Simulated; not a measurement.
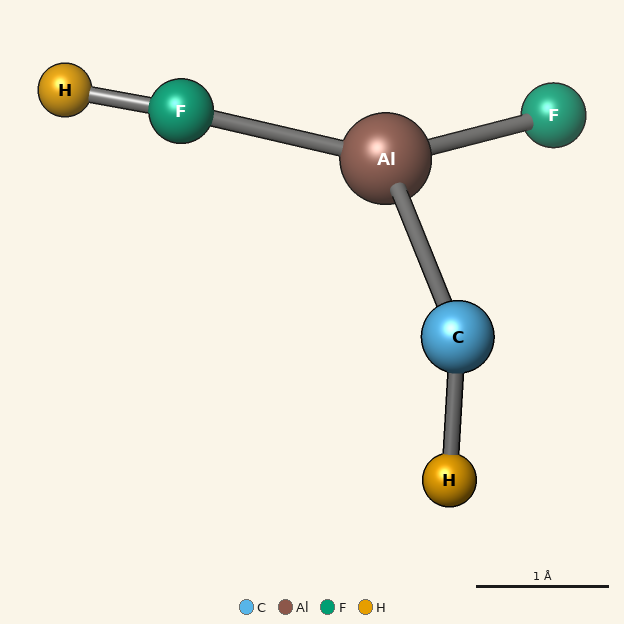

The picture shows the input geometry.

The calculation was set up as follows.

```yaml
crystal:
  periodic: [false, false, false]
  atoms:
    - {symbol: C, position_ang: [-0.080000, 0.975615, -0.096387]}
    - {symbol: Al, position_ang: [0.085140, -1.043389, 0.102952]}
    - {symbol: F, position_ang: [1.642107, -1.444038, 0.035979]}
    - {symbol: F, position_ang: [-1.387165, -1.670196, 0.271835]}
    - {symbol: H, position_ang: [2.427473, -1.852791, -0.174310]}
    - {symbol: H, position_ang: [-0.192936, 1.497191, -1.054829]}
basis:
  gaussian: {orbitals: def2-SVP}
total_charge: 1
hamiltonian: {xc: pbe, dispersion: d4}
relax: {f_tol: 0.03, max_steps: 250}
```

It was started with:

```sh
dft run in.yaml --threads 2 --pin off --events-out ev --progress --plain --max-ram 4352MiB
```

Output (its end):

```
mean field -13072.44550268 eV, -480.4035114016 hartree, gradient 6.5e-6 eV, S^2 0.000000; 1 other end points of the search recorded, 0 dependent functions left out
the calculation of the forces begins
reference -13072.44553855 eV, -480.4035127199 hartree; 19, 19 occupied and 51, 51 virtual orbitals, 763 factors
Total energy: -13072.51594354 eV, -480.4061000557 hartree
Atom 0 at    -0.040885     1.181463    -0.151418 Å, force     0.005235    -0.007578     0.007890 eV/Å
Atom 1 at    -0.115355    -0.782210    -0.183410 Å, force    -0.013236     0.008305    -0.002686 eV/Å
Atom 2 at     1.722952    -1.377870    -0.153824 Å, force     0.013423    -0.017402     0.004893 eV/Å
Atom 3 at    -0.852605    -2.109232     0.465027 Å, force     0.006662     0.004676    -0.002625 eV/Å
Atom 4 at     2.052433    -2.209591     0.193644 Å, force    -0.010035     0.017397    -0.004190 eV/Å
Atom 5 at    -0.271921     1.759833    -1.084778 Å, force    -0.002050    -0.005398    -0.003282 eV/Å
Dipole moment:     0.509694     0.107250    -0.416885 e Å
```

Time and hardware: the calculation behind this (6 atoms in its input) needed 14 s of wall time on 2 threads of Arm Neoverse V1. The host was shared with other jobs. The program was a development build.
